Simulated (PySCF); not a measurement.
SiNH$_{4}$Cl: reaction-energy calculation

System: SiNH$_{4}$Cl.
Method: PBE0-D3(BJ)/def2-TZVPD reaction energy of separated species, gas phase (PySCF 2.14.0).

The geometry comes from this level: PBE0-D3(BJ)/def2-SVPD.

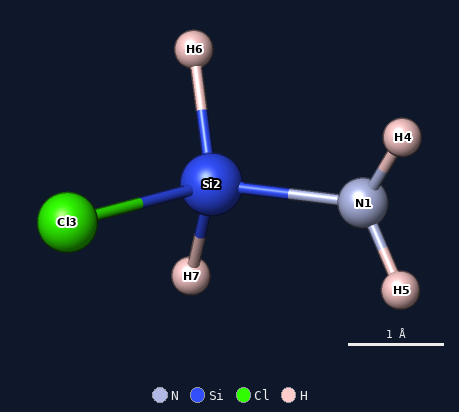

**Figure 1.** The input geometry (ball-and-stick view, seen at a tilt; atoms are numbered from 1 in the order of the input). Bond lengths as drawn: Cl–Si 2.10 Å, H–N 1.01 Å, H–Si 1.48 Å and N–Si 1.72 Å.

Input:
```
{"job": {"kind": "react", "xc": "PBE0", "basis": "def2-TZVPD", "disp": "d3bj"}, "charge": 0, "multiplicity": 1}
-1 ClH3Si charge 0 multiplicity 1
Si    -0.000770    -0.031140    -0.007550
Cl     2.079160    -0.019670    -0.119420
H     -0.519090    -0.791990    -1.175040
H     -0.470210     1.379180    -0.042350
H     -0.388570    -0.688140     1.268610

-1 H3N charge 0 multiplicity 1
N      0.005140     0.001460     0.284490
H     -0.475490    -0.813080    -0.086220
H     -0.462770     0.821100    -0.091200
H      0.946070    -0.007040    -0.098230

+1 ClH4NSi charge 0 multiplicity 1
N     -0.824700     0.014020    -0.716170
Si     0.556230    -0.022150     0.300950
Cl     0.275010     0.845610     2.191600
H     -1.597810    -0.620400    -0.564720
H     -1.126540     0.869860    -1.162480
H      0.911770    -1.438070     0.564720
H      1.640700     0.763410    -0.337580

+1 H2 charge 0 multiplicity 1
H      0.380270     0.002910    -0.004240
H     -0.380270    -0.002910     0.004240
```

The first line tells a small driver script what to run in PySCF; the rest is the geometry in Å.

Run as:
```bash
OMP_NUM_THREADS=1 python <driver script> task.json out
```

What the program printed:
```
species 1 (ClH3Si)
coarse grid: 5112 points
cycle   1  E = -751.2655687145  dE = -1.060e-01  |g| = 2.254e-01  |ddm| = 1.494e+00
cycle   2  E = -751.2632488432  dE =  2.320e-03  |g| = 2.473e-01  |ddm| = 4.296e-01
cycle   3  E = -751.2787364321  dE = -1.549e-02  |g| = 2.272e-02  |ddm| = 2.171e-01
cycle   4  E = -751.2788132343  dE = -7.680e-05  |g| = 5.733e-03  |ddm| = 1.336e-02
cycle   5  E = -751.2788201533  dE = -6.919e-06  |g| = 1.809e-03  |ddm| = 5.390e-03
final grid: 39792 points
cycle   6  E = -751.2792404874  dE = -7.322e-06  |g| = 2.983e-03  |ddm| = 1.394e-02
cycle   7  E = -751.2792399572  dE =  5.302e-07  |g| = 3.023e-03  |ddm| = 4.087e-03
cycle   8  E = -751.2792421016  dE = -2.144e-06  |g| = 2.214e-04  |ddm| = 2.390e-03
cycle   9  E = -751.2792421175  dE = -1.585e-08  |g| = 2.718e-05  |ddm| = 2.073e-04
cycle  10  E = -751.2792421177  dE = -1.694e-10  |g| = 1.291e-05  |ddm| = 3.538e-05
converged SCF energy = -751.2792421177

species 2 (H3N)
coarse grid: 2928 points
cycle   1  E = -56.4891413059  dE = -9.641e-02  |g| = 3.706e-01  |ddm| = 1.102e+00
cycle   2  E = -56.4627161824  dE =  2.643e-02  |g| = 5.179e-01  |ddm| = 4.447e-01
cycle   3  E = -56.5198124007  dE = -5.710e-02  |g| = 1.578e-02  |ddm| = 2.493e-01
cycle   4  E = -56.5198610893  dE = -4.869e-05  |g| = 3.352e-03  |ddm| = 8.674e-03
cycle   5  E = -56.5198632590  dE = -2.170e-06  |g| = 3.227e-04  |ddm| = 2.233e-03
final grid: 27112 points
cycle   6  E = -56.5150240355  dE = -1.189e-05  |g| = 5.553e-03  |ddm| = 1.640e-02
cycle   7  E = -56.5150186691  dE =  5.366e-06  |g| = 7.604e-03  |ddm| = 6.165e-03
cycle   8  E = -56.5150301868  dE = -1.152e-05  |g| = 1.249e-04  |ddm| = 3.417e-03
cycle   9  E = -56.5150301902  dE = -3.470e-09  |g| = 3.247e-05  |ddm| = 1.089e-04
cycle  10  E = -56.5150301905  dE = -2.708e-10  |g| = 3.591e-06  |ddm| = 2.307e-05
converged SCF energy = -56.5150301905

species 3 (ClH4NSi)
coarse grid: 6792 points
cycle   1  E = -806.6031034479  dE =  6.200e-02  |g| = 4.305e-01  |ddm| = 1.901e+00
cycle   2  E = -806.5767636248  dE =  2.634e-02  |g| = 5.609e-01  |ddm| = 6.330e-01
cycle   3  E = -806.6428077458  dE = -6.604e-02  |g| = 5.454e-02  |ddm| = 3.539e-01
cycle   4  E = -806.6434094150  dE = -6.017e-04  |g| = 2.540e-02  |ddm| = 6.177e-02
cycle   5  E = -806.6435393846  dE = -1.300e-04  |g| = 3.386e-03  |ddm| = 2.088e-02
cycle   6  E = -806.6435418549  dE = -2.470e-06  |g| = 1.537e-03  |ddm| = 3.940e-03
final grid: 56152 points
cycle   7  E = -806.6400420803  dE = -1.688e-05  |g| = 6.054e-03  |ddm| = 3.017e-02
cycle   8  E = -806.6400359084  dE =  6.172e-06  |g| = 8.038e-03  |ddm| = 7.603e-03
cycle   9  E = -806.6400488910  dE = -1.298e-05  |g| = 6.338e-04  |ddm| = 4.621e-03
cycle  10  E = -806.6400489631  dE = -7.211e-08  |g| = 1.718e-04  |ddm| = 5.469e-04
cycle  11  E = -806.6400489706  dE = -7.516e-09  |g| = 3.597e-05  |ddm| = 1.607e-04
cycle  12  E = -806.6400489710  dE = -3.670e-10  |g| = 8.885e-06  |ddm| = 3.080e-05
converged SCF energy = -806.6400489710

species 4 (H2)
coarse grid: 1240 points
cycle   1  E = -1.1670608984  dE = -2.327e-01  |g| = 2.266e-02  |ddm| = 4.588e-01
cycle   2  E = -1.1672483225  dE = -1.874e-04  |g| = 3.233e-03  |ddm| = 1.896e-02
cycle   3  E = -1.1672527780  dE = -4.456e-06  |g| = 9.770e-05  |ddm| = 2.761e-03
final grid: 10744 points
cycle   4  E = -1.1681370047  dE = -1.931e-06  |g| = 2.742e-04  |ddm| = 1.573e-03
cycle   5  E = -1.1681370330  dE = -2.829e-08  |g| = 3.989e-05  |ddm| = 2.445e-04
cycle   6  E = -1.1681370336  dE = -6.321e-10  |g| = 1.266e-06  |ddm| = 3.106e-05
converged SCF energy = -1.1681370336

Reaction energy = -9.497 kcal/mol
```

Summary:

```csv
quantity,value
outcome,converged
hardware,"1 CPU thread, shared host"
wall time,5.4 s
peak memory,0.56 GiB
```

Hardware: one thread of Arm Neoverse V1. The machine was shared with other jobs.
